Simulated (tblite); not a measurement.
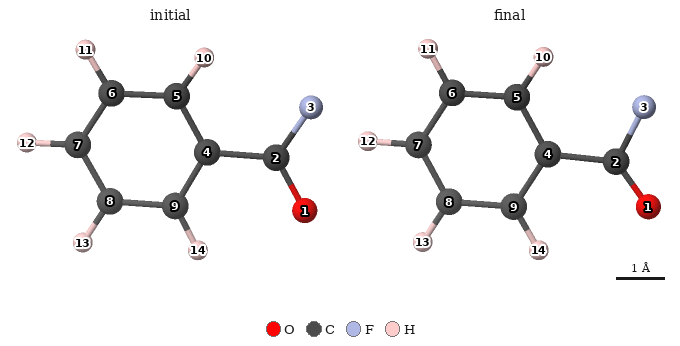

The structure of C₇H₅FO before (left) and after (right) a relaxation, at one scale.

The picture is a ball-and-stick view, seen from a free direction.

Level of theory: GFN2-xTB geometry optimisation, gas phase (tblite). 

**Describe what moved and what it gained.**

Over 22 geometry steps the energy falls by 12.2 kcal/mol. The atom that moves furthest after the best rigid fit is F3 (0.15 Å). By element the largest moves are F 0.15 Å, O 0.12 Å, C 0.08 Å, H 0.06 Å. Near-neighbour distances that change, for instance: O1–C2 1.289 → 1.185 Å, C8–H13 1.102 → 1.079 Å, C5–H10 1.060 → 1.079 Å, C4–C5 1.377 → 1.395 Å. Among the angles between lasting bonds that change: O1–C2–C4 120.2° → 129.2°, F3–C2–C4 121.3° → 112.3°, C4–C9–H14 123.9° → 118.8°.
